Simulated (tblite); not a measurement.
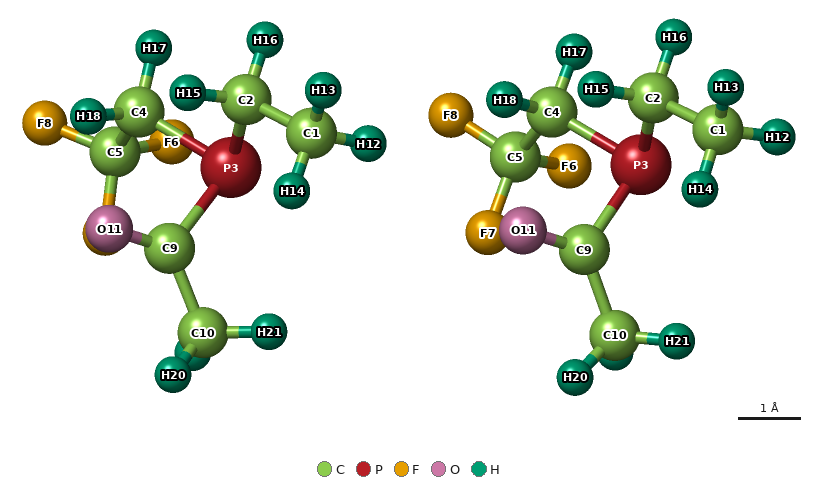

Two geometries of C6H10F3OP, drawn at one scale. One is the start of a relaxation, the other its converged end. The picture is a ball-and-stick view, seen from a free direction.

Theory: GFN2-xTB geometry optimisation, gas phase in tblite 0.8.0. 

> Which of the two is the end point?

The left one is the relaxed one. The energy falls by 4.96 kcal/mol in 82 geometry steps. The largest move after the best rigid fit is that of an F atom, 0.48 Å. By element the largest moves are F 0.48 Å, H 0.31 Å, C 0.16 Å, O 0.11 Å, P 0.09 Å. Near-neighbour distances that change, for instance: C–P 1.844 → 1.905 Å, C–P 1.838 → 1.863 Å, C–O 1.223 → 1.200 Å, C–H 1.111 → 1.094 Å. Among the angles between lasting bonds that change: P–C–C 114.5° → 107.3°, P–C–C 119.1° → 114.2°, H–C–H 106.4° → 110.4°. The run took 0.76 s on 1 thread of Arm Neoverse V1, on a shared host.
